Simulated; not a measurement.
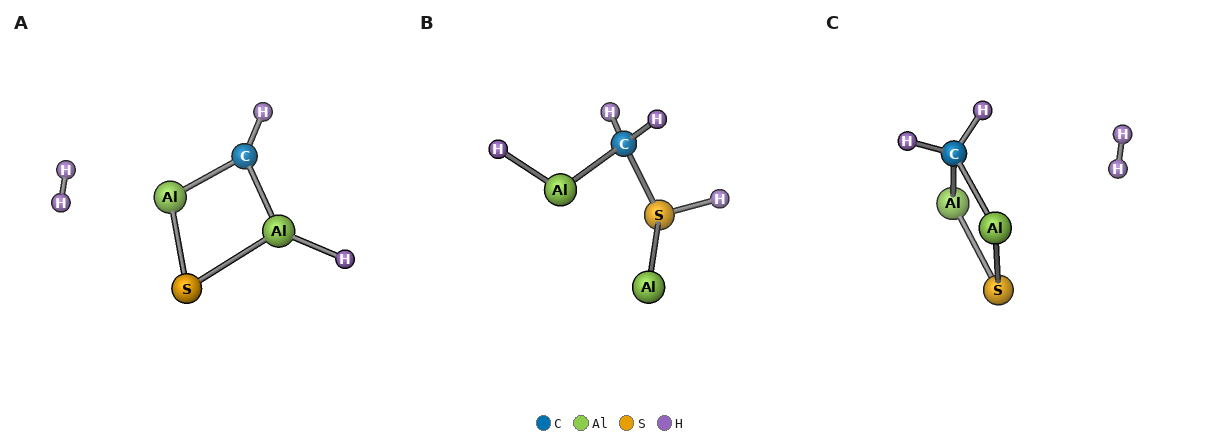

3 stationary structures of one formula. Geometries: PBE0-D4/def2-TZVP. Electronic energies: RHF-CCSD(T) (frozen core)/def2-TZVPP, without zero-point energy. No frequency run is at hand to confirm each as a minimum. Each is one conformer, not always the lowest.

**Which is lowest in energy, and by how much?**

C is lowest (Cs); A lies 109.7 kJ/mol above it (Cs), B lies 173.5 kJ/mol above it (C1).

Run times: 3 timed runs behind this (CCSD(T)/def2-TZVPP; inputs of 8 atoms) took 64 to 69 s of wall time each, on 2 threads of Arm Neoverse V1. The hosts were shared, so the times are rough. The program was a development build.
